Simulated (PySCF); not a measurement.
**C₄H₇FSi₂ (SMILES FC1=C[SiH2]C=C[SiH2]1): density, localisation and related maps**

```yaml
atoms:
  - { symbol: F, position_ang: [-0.0630, -2.9647, -0.2508] }
  - { symbol: C, position_ang: [-0.1238, -1.6031, -0.1302] }
  - { symbol: C, position_ang: [-1.3155, -1.0360, 0.0029] }
  - { symbol: Si, position_ang: [-1.5584, 0.8138, 0.1768] }
  - { symbol: C, position_ang: [0.1144, 1.6771, 0.1346] }
  - { symbol: C, position_ang: [1.2964, 1.0772, 0.0001] }
  - { symbol: Si, position_ang: [1.5761, -0.7730, -0.1784] }
  - { symbol: H, position_ang: [-2.1929, -1.6724, 0.0108] }
  - { symbol: H, position_ang: [-2.3914, 1.3080, -0.9309] }
  - { symbol: H, position_ang: [-2.2279, 1.1060, 1.4539] }
  - { symbol: H, position_ang: [0.0907, 2.7592, 0.2292] }
  - { symbol: H, position_ang: [2.1942, 1.6888, -0.0101] }
  - { symbol: H, position_ang: [2.2164, -1.0878, -1.4628] }
  - { symbol: H, position_ang: [2.3840, -1.2935, 0.9327] }
```

Geometry: GFN2-xTB.

Method: PBE0/pcSseg-1, SCF density, gas phase, non-relativistic (PySCF 2.14.0).

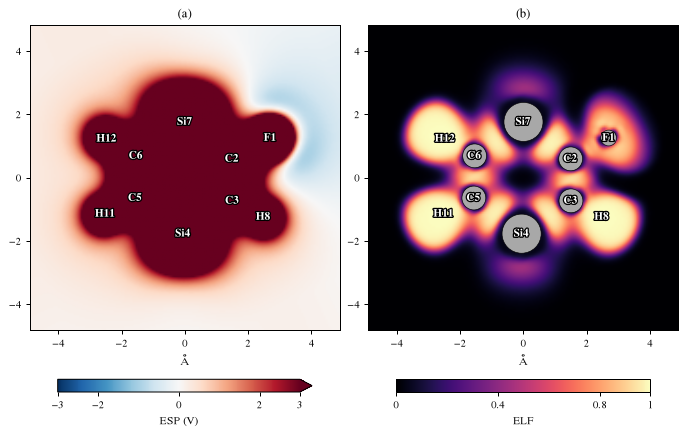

Figure 1. (a) electrostatic potential; (b) electron localisation function on the plane of atoms Si7, C6 and H12. Grey discs cover the atomic cores in the ELF map.

Question: What do the fields say about this system?

Answer: The section cuts through F, C, Si and H sites.
C–C (1.33 Å): the ELF peaks at about 0.95 between the atoms (a multiple bond).
C–F (1.37 Å): the ELF peaks at about 0.85 between the atoms; a shared but strongly polarised pair.
C–Si (1.87 Å): the ELF peaks at about 0.95 between the atoms, as expected for localised, covalent bonding.
C–H (1.08 Å): the ELF climbs to about 1 towards the hydrogen, as it does in any bond to H; an ordinary covalent bond to hydrogen.
The ELF also peaks beside F1, away from the bonds: lone-pair regions.
In this plane, outside the dense part of the molecule, the potential is most negative (−1.0 V) near F1.

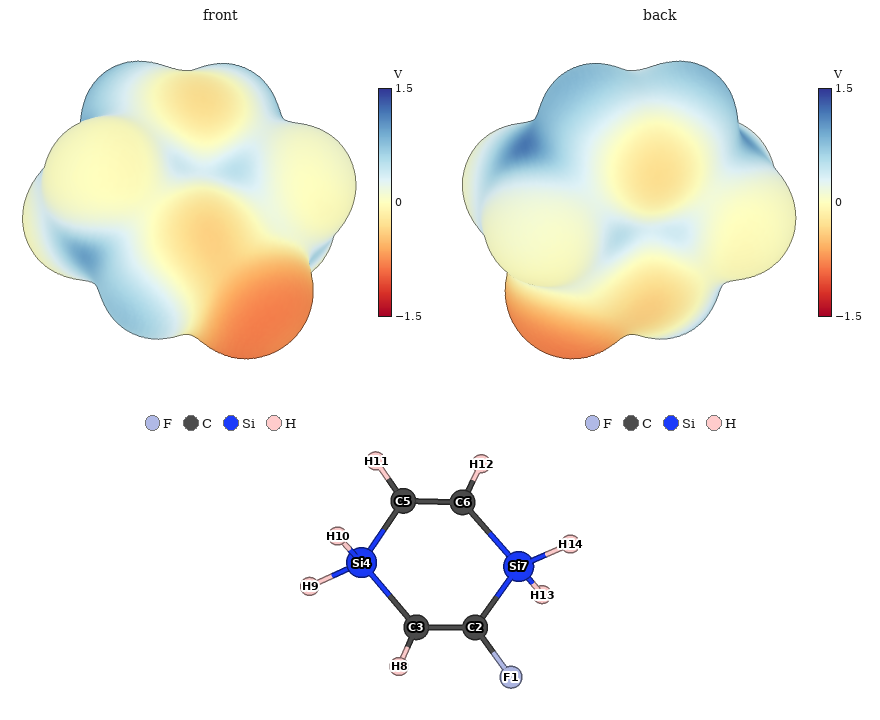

Figure 2. The molecular electrostatic potential painted on the density surface at 0.001 e/bohr³, seen from the front and from behind; red is negative and blue positive. The bare structure is drawn below in the same view.

Question: Describe the electrostatic potential map.

Answer: The most negative region (about −0.8 V, or −18 kcal/mol for a unit charge) lies over F1, the most positive (about +1.1 V, or +25 kcal/mol for a unit charge) over Si7.

Question: What dipole moment does the calculation give?

Answer: Its dipole moment is 1.85 D.

Cost: the PBE0/pcSseg-1 NMR shielding run behind this (14 atoms in its input) took 32 s of wall time on one thread of Intel Xeon at 2.6 GHz, with a peak memory of 0.74 GiB. The host was shared with other jobs.
